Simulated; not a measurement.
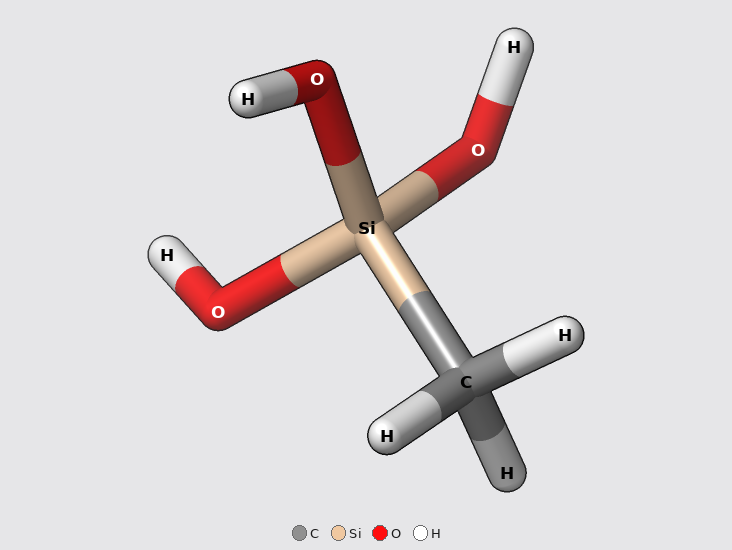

Rendered structure (stick style). Every bond is drawn as one stick, whatever its order.

Description:

Formula CH6O3Si. SMILES: `C[Si](O)(O)O`. It has no ring. Among its groups: Si–O bond. Coordination: 1 C tetrahedral; 1 Si tetrahedral; 3 O bent.

The parts below concern this one geometry. Atoms keep their numbers from picture to picture. The computed structure is the end point of a PBE0-D4/def2-TZVP optimisation.

**Shape**

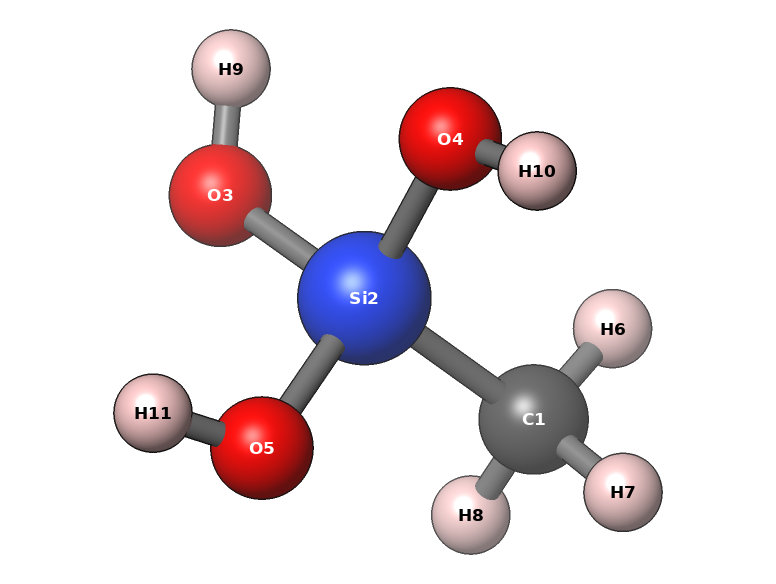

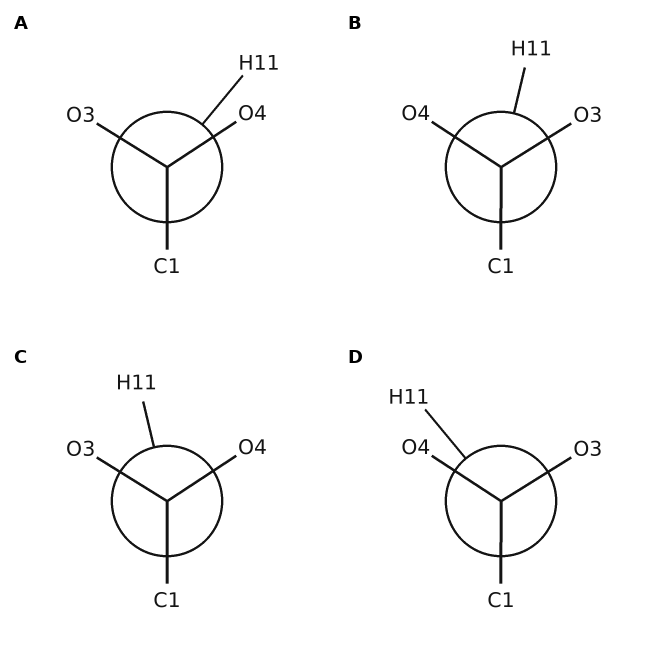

Distant atoms are faded towards the background colour. Bonds that would overlap in a projection are set slightly apart.

> Which Newman projection shows the view along Si2–O5, with Si2 in front?

B. The torsion angle O3–Si2–O5–H11 is −45°, synclinal (gauche).

**Vibrations**

Harmonic vibrations computed with RKS PBE0-D4/def2-TZVP at a stationary point of the same level.

> How many vibrational modes are there, and where do they lie?

27 modes: 112, 147, 213, 221, 261, 276, 326, 361, 374, 688, 762, 776, 809, 819, 832, 907, 958, 984, 1288, 1448, 1451, 3056, 3139, 3146, 3920, 3930, 3933 cm⁻¹.

**Charges**

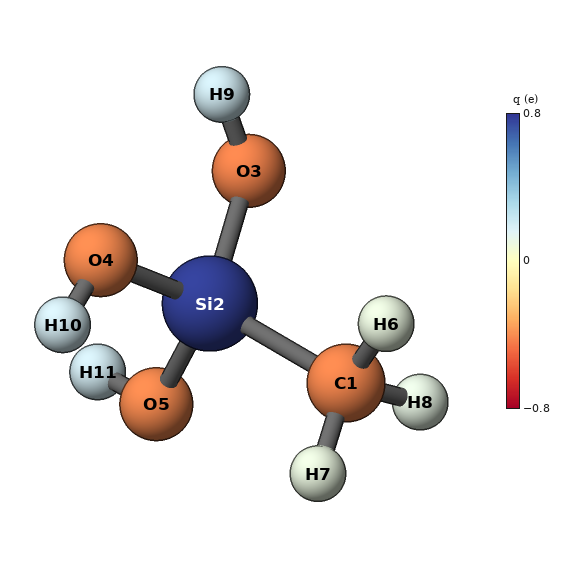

Atoms are coloured by their Mulliken charges. Properties computed with RKS B3LYP-D4/def2-TZVPP.

Give the Mulliken charges atom by atom.

```
atom  value (e)
  C1      −0.41
 Si2       0.76
  O3      −0.41
  O4      −0.41
  O5      −0.40
  H6       0.10
  H7       0.09
  H8       0.11
  H9       0.20
 H10       0.18
 H11       0.19
```

**Electronic properties**

Method: RKS HSE06-D4/def2-TZVPP.

> What is the dispersion correction?

−16.2 kJ/mol.

> Estimate the HOMO–LUMO gap.

8.54 eV.

> What is the HOMO energy (Kohn–Sham orbital)?

−8.30 eV.

Mulliken values depend strongly on the basis set and can even reverse the polarity of a bond.

Wall time of the runs with 11 atoms in the input: HSE06-D4/def2-TZVPP single point, 1.5 s; B3LYP-D4/def2-TZVPP single point, 2.2 s; PBE0-D4/def2-TZVP relaxation, 28 s; PBE0-D4/def2-TZVP vibrational analysis, 68 s. They ran on 4 threads (processor not recorded). Each time covers all that its run computed. The program was a development build.
